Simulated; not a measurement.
# Neighbours in In₃GaN₄, shell by shell

In₃GaN₄ (space group P4̄3m, No. 215), a = 4.872 Å. Cell and atoms were relaxed with r²SCAN.

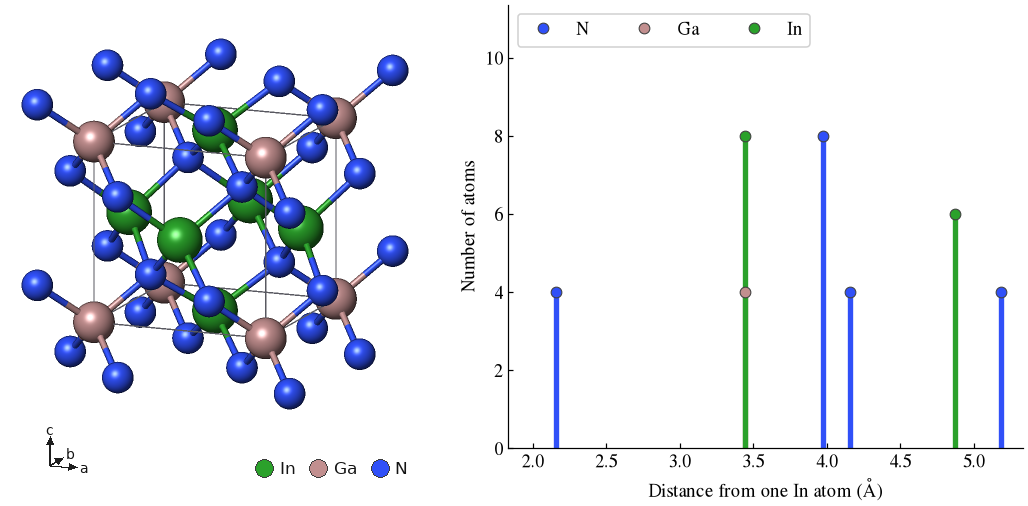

Counting outward from one In, the atoms come in shells: 4 N at 2.16 Å, 4 Ga at 3.44 Å, 8 In at 3.44 Å and 8 N at 3.97 Å. A pair distribution function has its peaks at these distances, each broadened by the atoms' motion. The nearest other In atoms lie 3.44 Å away, 1.60 times as far as the first shell.

| distance (Å) | element | atoms |
| --- | --- | --- |
| 2.157 | N | 4 |
| 3.445 | Ga | 4 |
| 3.445 | In | 8 |
| 3.972 | N | 8 |
| 4.156 | N | 4 |
| 4.872 | In | 6 |
| 5.186 | N | 4 |

The structure was constructed for the calculation and doesn't come from an experiment.

Cost of the run (cell relaxation, r2SCAN, In3GaN4, 8 atoms, k-mesh 6×6×6, cutoff 500 eV): 7.3 s of wall time on 8 threads of AMD EPYC 7B13 (Zen 3), shared host.
